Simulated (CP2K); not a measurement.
# SiH4O (silanol) at PBE/DZVP-MOLOPT-SR-GTH (core potential)

What is the vertical singlet–triplet gap of SiH4O (silanol) at PBE/DZVP-MOLOPT-SR-GTH (core potential)? 

Program for the calculation: CP2K 2026.2.

1 further run of the same task is left out (set aside as unsound or not needed). Runs told in other sessions of the task aren't counted.

**1. The system as given**

SiH4O: 6 atoms, total charge 0, spin state singlet. SMILES: `O[SiH3]`. The shape is that of a PBE0-D4/def2-TZVP optimisation.

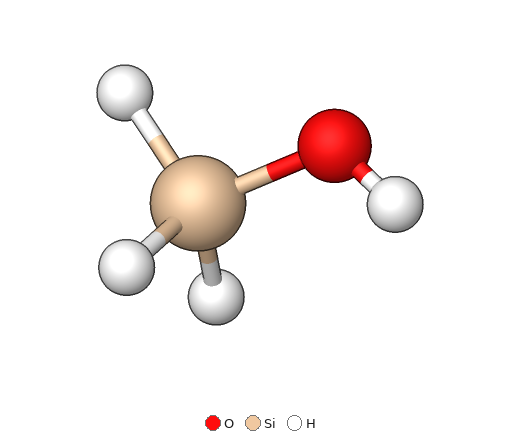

The structure, seen from a chosen angle (oxygen red, silicon light orange, hydrogen white).

**2. A single-point energy at PBE/DZVP-MOLOPT-SR-GTH (core potential)**

molecule.xyz reads:

```xyz
6

O      0.636700    -1.030300     0.419000
Si    -0.035700     0.346500    -0.187000
H      0.069100    -1.629200     0.904700
H     -1.128300     0.045700    -1.152800
H      1.060500     1.064900    -0.875600
H     -0.602300     1.202400     0.891700
```

job.inp reads:

```
&GLOBAL
    PROJECT job
    RUN_TYPE ENERGY
    PRINT_LEVEL MEDIUM
&END GLOBAL

&FORCE_EVAL
    METHOD QS
    &DFT
        BASIS_SET_FILE_NAME BASIS_MOLOPT
        POTENTIAL_FILE_NAME GTH_POTENTIALS
        CHARGE 0
        MULTIPLICITY 1
        &QS
            METHOD GPW
            EPS_DEFAULT 1.0E-10
        &END QS
        &MGRID
            CUTOFF 400
            REL_CUTOFF 50
            NGRIDS 4
        &END MGRID
        &POISSON
            PERIODIC NONE
            POISSON_SOLVER MULTIPOLE
        &END POISSON
        &SCF
            SCF_GUESS ATOMIC
            EPS_SCF 1.0E-06
            MAX_SCF 40
            &OT ON
                MINIMIZER DIIS
                PRECONDITIONER FULL_ALL
            &END OT
            &OUTER_SCF
                EPS_SCF 1.0E-06
                MAX_SCF 10
            &END OUTER_SCF
        &END SCF
        &XC
            &XC_FUNCTIONAL PBE
            &END XC_FUNCTIONAL
        &END XC
        &PRINT
            &MOMENTS
                PERIODIC F
                REFERENCE COM
                MAX_MOMENT 1
            &END MOMENTS
            &MO_CUBES
                NLUMO 5
                NHOMO -1
                WRITE_CUBE F
            &END MO_CUBES
            &HIRSHFELD OFF
            &END HIRSHFELD
        &END PRINT
    &END DFT
    &SUBSYS
        &CELL
            ABC [angstrom] 9.2 9.8 9.1
            PERIODIC NONE
        &END CELL
        &TOPOLOGY
            COORD_FILE_NAME molecule.xyz
            COORD_FILE_FORMAT XYZ
            &CENTER_COORDINATES
            &END CENTER_COORDINATES
        &END TOPOLOGY
        &KIND O
            BASIS_SET DZVP-MOLOPT-SR-GTH-q6
            POTENTIAL GTH-PBE-q6
        &END KIND
        &KIND Si
            BASIS_SET DZVP-MOLOPT-SR-GTH-q4
            POTENTIAL GTH-PBE-q4
        &END KIND
        &KIND H
            BASIS_SET DZVP-MOLOPT-SR-GTH-q1
            POTENTIAL GTH-PBE-q1
        &END KIND
    &END SUBSYS
&END FORCE_EVAL
```

Started as:

```sh
OMP_NUM_THREADS=1 cp2k.psmp -i job.inp -o job.out
```

What it wrote:

```text
CP2K| version string:                                       CP2K version 2026.2
[...]
 GLOBAL| Method name                                                        CP2K
[...]
 GLOBAL| Run type                                                         ENERGY
[...]
 DFT| Spin restricted Kohn-Sham (RKS) calculation                            RKS
 DFT| Multiplicity                                                             1
[...]
 DFT| Charge                                                                   0
[...]
 FUNCTIONAL| PBE:
 QS| Method:                                                                 GPW
[...]
 QS| Density cutoff [a.u.]:                                                200.0
[...]
 QS| Relative density cutoff [a.u.]:                                        25.0
[...]
                             - Atoms:                                          6
[...]
                             - Spherical basis functions:                     46
[...]
 Number of electrons:                                                         14
[...]
     1 OT DIIS     0.15E+00    1.4     0.29678415       -20.2000566678 -2.02E+01
[...]
    25 OT DIIS     0.15E+00    1.1     0.00000085       -22.3343395452 -8.15E-12
  *** SCF run converged in    25 steps ***
[...]
  Overlap energy of the core charge distribution:               0.00000006532310
  Self energy of the core charge distribution:                -57.42609534261746
  Core Hamiltonian energy:                                     16.18005387688869
  Hartree energy:                                              25.07075850400937
  Exchange-correlation energy:                                 -6.15905664881629
  Total energy:                                               -22.33433954521260
[...]
                     Mulliken Population Analysis
 #  Atom  Element  Kind  Atomic population                           Net charge
       1     O        1          6.380878                             -0.380878
       2     Si       2          3.922235                              0.077765
       3     H        3          0.851483                              0.148517
       4     H        3          0.949875                              0.050125
       5     H        3          0.945577                              0.054423
       6     H        3          0.949951                              0.050049
 # Total charge                             14.000000                  0.000000
[...]
  Dipole moment [Debye]
    X= -0.1139149E+01 Y= -0.3239138E+00 Z=  0.4786049E+00  Total=      1.2773580
[...]
 HOMO - LUMO gap [eV] :    6.773056
 ENERGY| Total FORCE_EVAL ( QS ) energy [hartree]            -22.334339545212597
[...]
```

Run time: 31 s. Hardware: 1 thread of Intel Xeon 6975P-C (Granite Rapids), shared host; peak memory 0.77 GiB.

**3. The triplet**

calc.inp reads:

```
&GLOBAL
   PROJECT_NAME calc
   RUN_TYPE ENERGY
   PRINT_LEVEL MEDIUM
&END GLOBAL

&FORCE_EVAL
   METHOD Quickstep
   &DFT
      BASIS_SET_FILE_NAME BASIS_MOLOPT
      POTENTIAL_FILE_NAME GTH_POTENTIALS
      CHARGE 0
      MULTIPLICITY 3
      UNRESTRICTED_KOHN_SHAM T
      &QS
         METHOD GPW
         EPS_DEFAULT 1.0E-10
      &END QS
      &MGRID
         CUTOFF 400
         REL_CUTOFF 50
         NGRIDS 4
      &END MGRID
      # isolated system
      &POISSON
         PERIODIC NONE
         POISSON_SOLVER MULTIPOLE
      &END POISSON
      # SCF settings
      &SCF
         SCF_GUESS ATOMIC
         EPS_SCF 1.0E-06
         MAX_SCF 40
         &OT ON
            MINIMIZER DIIS
            PRECONDITIONER FULL_SINGLE_INVERSE
         &END OT
         &OUTER_SCF
            EPS_SCF 1.0E-06
            MAX_SCF 10
         &END OUTER_SCF
      &END SCF
      # exchange and correlation
      &XC
         &XC_FUNCTIONAL PBE
         &END XC_FUNCTIONAL
      &END XC
      &PRINT
         &MOMENTS
            PERIODIC F
            REFERENCE COM
            MAX_MOMENT 1
         &END MOMENTS
         &MO_CUBES
            NLUMO 1
            NHOMO -1
            WRITE_CUBE F
         &END MO_CUBES
         &HIRSHFELD OFF
         &END HIRSHFELD
      &END PRINT
   &END DFT
   # structure
   &SUBSYS
      # vacuum box
      &CELL
         ABC [angstrom] 9.2 9.8 9.1
         PERIODIC NONE
      &END CELL
      &COORD
         UNIT bohr
         O      1.2031886    -1.9469848     0.7917952
         Si    -0.0674632     0.6547901    -0.3533788
         H      0.1305801    -3.0787418     1.7096352
         H     -2.1321780     0.0863605    -2.1784763
         H      2.0040546     2.0123694    -1.6546442
         H     -1.1381820     2.2722067     1.6850688
      &END COORD
      &TOPOLOGY
         &CENTER_COORDINATES
         &END CENTER_COORDINATES
      &END TOPOLOGY
      &KIND O
         BASIS_SET DZVP-MOLOPT-SR-GTH-q6
         POTENTIAL GTH-PBE-q6
      &END KIND
      &KIND Si
         BASIS_SET DZVP-MOLOPT-SR-GTH-q4
         POTENTIAL GTH-PBE-q4
      &END KIND
      &KIND H
         BASIS_SET DZVP-MOLOPT-SR-GTH-q1
         POTENTIAL GTH-PBE-q1
      &END KIND
   &END SUBSYS
&END FORCE_EVAL
```

Started as:

```sh
OMP_NUM_THREADS=1 cp2k.psmp -i calc.inp -o calc.out
```

What it wrote:

```text
CP2K| version string:                                       CP2K version 2026.2
[...]
 GLOBAL| Method name                                                        CP2K
[...]
 GLOBAL| Run type                                                         ENERGY
[...]
 DFT| Spin unrestricted (spin-polarized) Kohn-Sham calculation               UKS
 DFT| Multiplicity                                                             3
[...]
 DFT| Charge                                                                   0
[...]
 FUNCTIONAL| PBE:
 QS| Method:                                                                 GPW
[...]
 QS| Density cutoff [a.u.]:                                                200.0
[...]
 QS| Relative density cutoff [a.u.]:                                        25.0
[...]
                             - Atoms:                                          6
[...]
                             - Spherical basis functions:                     46
[...]
 Number of electrons:                                                          8
[...]
     1 OT DIIS     0.80E-01    1.8     0.10138774       -20.4522404446 -2.05E+01
[...]
    14 OT DIIS     0.80E-01    2.3     0.00000088       -22.0925021064 -3.00E-10
  *** SCF run converged in    14 steps ***
[...]
  Overlap energy of the core charge distribution:               0.00000006532311
  Self energy of the core charge distribution:                -57.42609534261746
  Core Hamiltonian energy:                                     16.17949076701716
  Hartree energy:                                              25.21844444911946
  Exchange-correlation energy:                                 -6.06434204528771
  Total energy:                                               -22.09250210644544
[...]
                     Mulliken Population Analysis
 #  Atom  Element  Kind  Atomic population (alpha,beta) Net charge  Spin moment
       1     O        1         3.249708     2.844059    -0.093767     0.405649
       2     Si       2         2.704885     1.620691    -0.325577     1.084194
       3     H        3         0.429961     0.403015     0.167025     0.026946
       4     H        3         0.575992     0.330698     0.093310     0.245294
       5     H        3         0.463708     0.470325     0.065967    -0.006618
       6     H        3         0.575746     0.331212     0.093042     0.244535
 # Total charge and spin        8.000000     6.000000     0.000000     2.000000
[...]
  Dipole moment [Debye]
    X= -0.6790496E+00 Y= -0.1775112E+01 Z=  0.1176117E+01  Total=      2.2350348
[...]
 HOMO - LUMO gap [eV] :    0.276089
 ENERGY| Total FORCE_EVAL ( QS ) energy [hartree]            -22.092502106445437
[...]
```

Run time: 1.9 min. Hardware: 1 thread of Intel Xeon 6975P-C (Granite Rapids), shared host; peak memory 0.96 GiB.

**4. Results**

At PBE/DZVP-MOLOPT-SR-GTH (core potential):

| quantity | value |
| --- | --- |
| singlet: total energy | -22.33434 Eh |
| singlet: dipole moment | 1.28 D |
| singlet: HOMO energy | -7.19 eV |
| singlet: LUMO energy | -0.42 eV |
| singlet: HOMO–LUMO gap | 6.77 eV |
| triplet: total energy | -22.09250 Eh |
| triplet: dipole moment | 2.24 D |
| triplet: HOMO energy (highest over α and β) | -1.31 eV |
| triplet: ⟨S²⟩ | 2.004 |
| vertical energy of the triplet above the singlet | 6.581 eV |

**Reading.** At this shape the triplet lies 6.58 eV (152 kcal/mol) above the singlet.
